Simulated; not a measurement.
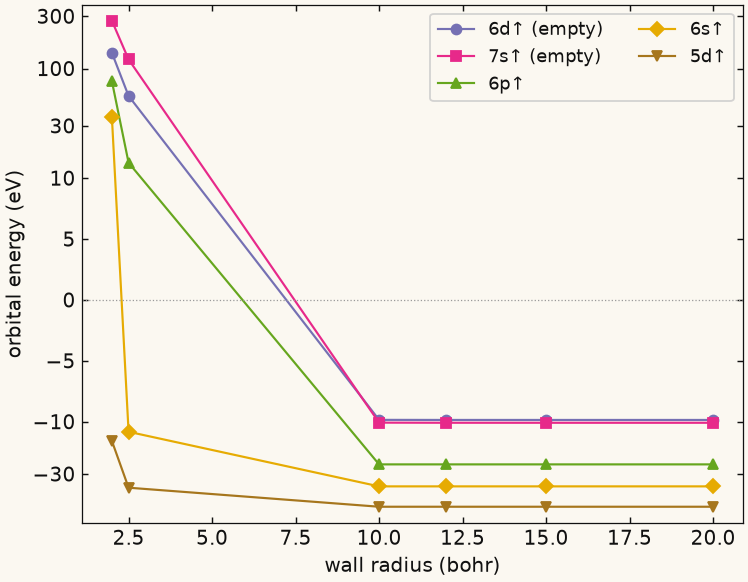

The astatine ion At²⁺; electrons: [Xe] 4f14 5d10 6s2 6p3 (high spin). It is put inside a hard spherical wall of varying radius. Theory: scalar-relativistic Kohn-Sham, r2SCAN, spin-polarised, spherical densities, finite nucleus (computed with the in-house radial solver). The plot shows the outer orbital energies (spin up), on a scale that is linear within ±10 eV and logarithmic beyond.

**How do the levels move, and do any cross?**

The levels rise as the wall closes in: 6p↑ goes from −24.5 eV at 20 bohr to 76.8 eV at 2 bohr and passes zero between 10 and 2.5 bohr. On compression 6d↑ drops below 7s↑ between 10 and 2.5 bohr; the level of higher l rises less. The fastest to rise is 7s↑ (by 283.2 eV), the slowest 5d↑ (by 44.7 eV): the wall presses hardest on the most extended orbitals.

Run times: 6 timed runs behind this needed 0.32 to 0.36 s of wall time each (median 0.34 s), on one thread (processor not recorded).
